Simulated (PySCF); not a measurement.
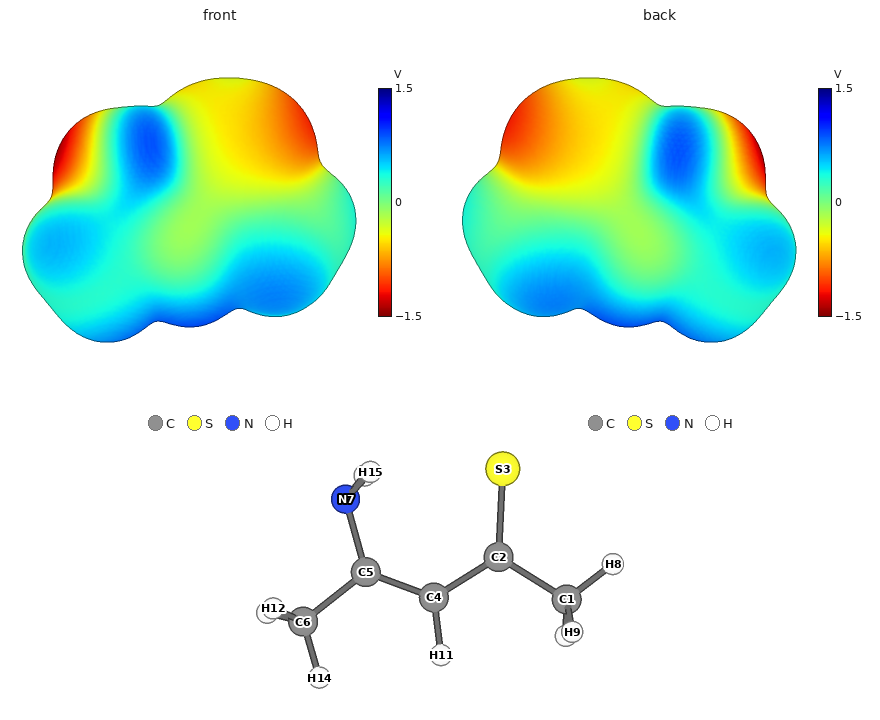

Figure. C5H9NS. The electrostatic potential painted on the density surface at 0.001 e/bohr³, seen from the front and from behind; red is negative and blue positive. The bare structure is drawn below in the same view.

Geometry: GFN2-xTB.

Theory: PBE0/pcSseg-1, SCF density, gas phase, non-relativistic (PySCF 2.14.0).

Input

```
{"job": {"kind": "nmr", "xc": "PBE0", "basis": "pcSseg-1", "pop": false}, "charge": 0, "multiplicity": 1}
C     -2.206609     0.523360     1.414022
C     -1.077679    -0.303652     0.885056
S     -0.957831    -1.881811     1.346330
C     -0.172767     0.357190     0.001464
C      0.919732    -0.164476    -0.607713
C      1.773628     0.660503    -1.511966
N      1.380812    -1.492957    -0.480335
H     -2.837846    -0.065829     2.074093
H     -1.816746     1.380792     1.963574
H     -2.809478     0.904774     0.589243
H     -0.401675     1.397553    -0.193961
H      2.794656     0.662711    -1.133702
H      1.802655     0.195751    -2.496264
H      1.412887     1.680757    -1.599321
H      1.551375    -1.709858     0.501622
H      0.644886    -2.144807    -0.752143
```

Run with:

```sh
OMP_NUM_THREADS=1 python ens_run.py task.json out
```

**Describe the electrostatic potential map.**

The most negative region (about −1.3 V) lies over N7, the most positive (about +0.9 V) over H11, H15 and H16. N7 is a likely acceptor of a hydrogen bond.

Run time: the PBE0/pcSseg-1 NMR shielding run behind this (16 atoms in its input) took 25 s (wall time) on one thread of Intel Xeon Platinum 8488C, with a peak memory of 0.8 GiB. The host was shared with other jobs, which can slow a run.
